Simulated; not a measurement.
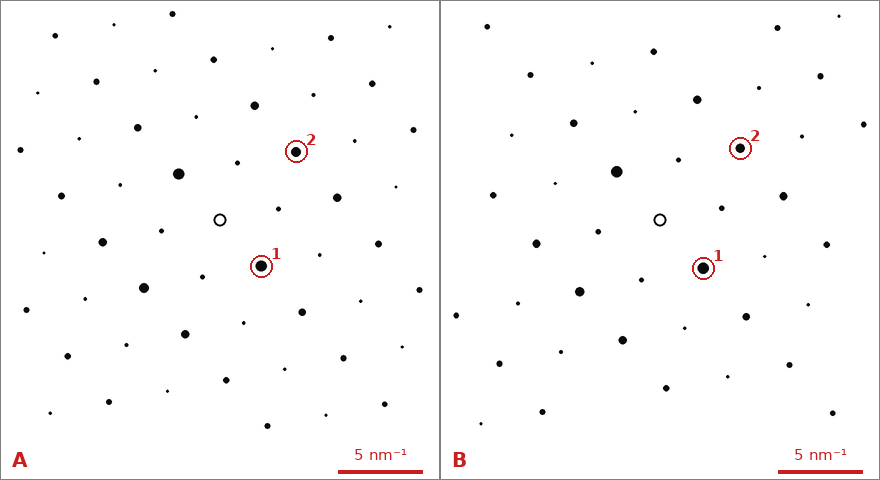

Kinematic electron diffraction patterns (120 kV, B = 0.5 Å², same scale) along [011] of the run's own cell, for the start and the end of one relaxation of TaAuN2 with the program, DFT, PAW plane waves, lda, spin-orbit. k mesh 7×7×7. The start is a generated model structure, and the relaxation ends in the nearest stationary point of its symmetry, not necessarily the ground state. Spot 1 is -1 1 -1 and spot 2 is -1 -1 1 in both.

Start structure:

```
Ta Au N
1.0
     3.26373    0.00000    0.00000
    -1.63186    2.82647    0.00000
     0.00000   -1.88431    6.04941
Ta Au N
1 1 2
Direct
  0.50000 0.00000 0.50000
  0.00000 0.00000 0.00000
  0.11900 0.23800 0.35700
  0.88100 0.76200 0.64300
```

### Which pattern belongs to the start structure, and which to the relaxed one?

A is the start: its cell gives d(1) = 2.699 Å, d(2) = 1.632 Å and an angle of 90.0°. B is the relaxed structure, with d(1) = 2.573 Å (-4.6 %), d(2) = 1.547 Å (-5.2 %) and 90.0°.

### Summarise the relaxation behind the change.

The volume changed by -8.5 % to 12.77 Å³ an atom; with the mean shift removed, the atoms moved by up to 0.18 Å relative to the cell; the space group stayed R-3m (No. 166); the free energy fell by 200 meV an atom. Relaxed cell: a = 3.094 Å, b = 3.094 Å, c = 6.414 Å, α = 103.96°, β = 90.00°, γ = 120.00°.

Time and hardware: the run behind this (4 atoms in its input) took 3.6 min of wall time on 2 threads (processor not recorded). Launch command: `dft run input.yaml --threads 2 --pin off --max-ram 2560MiB --backend cpu --events-out ev --progress --plain --runs-dir out`. The program was a development build.
